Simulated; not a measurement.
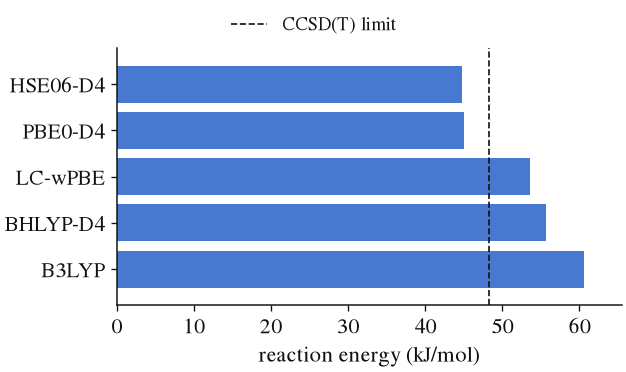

Electronic reaction energy of C₂H₅FSi (CC[Si]F) [singlet] + NH₃ (N) → C₂H₇NSi (CC[Si]N) [singlet] + HF (F) (SMILES in brackets) at several levels (functionals in def2-TZVPP unless a basis is named), isolated molecules at PBE0-D4 triple-zeta geometries, minima by their frequencies, no zero-point or thermal terms. The line is frozen-core CCSD(T) at the basis limit (MP2 extrapolated from triple and quadruple zeta, plus CCSD(T) less MP2 in a smaller set). No dispersion term is added to LC-wPBE and B3LYP.

Which level comes closest to the line (CCSD(T) limit), and which misses most?

Answer. Closest PBE0-D4 (45.0 kJ/mol), against 48.2 kJ/mol; farthest B3LYP (60.6 kJ/mol).

What range do the values span, the line included?

Answer. From 44.8 kJ/mol (HSE06-D4) to 60.6 kJ/mol (B3LYP).

Known limits of this run: one conformer of each flexible molecule.
